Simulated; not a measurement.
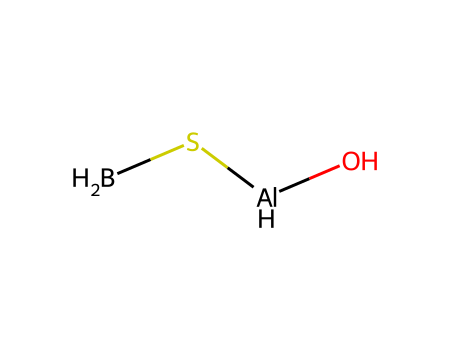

(Drawn from a calculation with the program.)

2D structure.

Q: Transcribe the drawing into SMILES.

A: B[S][AlH][OH]

Q: What is the molecular formula?

A: AlBH4OS.

Q: An optimisation with PBE0-D4/def2-TZVP gave a structure of which point group?

A: Cs. Other conformers may differ.

Run time: the PBE0-D4/def2-TZVP relaxation behind this (8 atoms in its input) needed 86 s of wall time on 2 threads of Arm Neoverse V1. The host was shared, so the time is rough. The program was a development build.
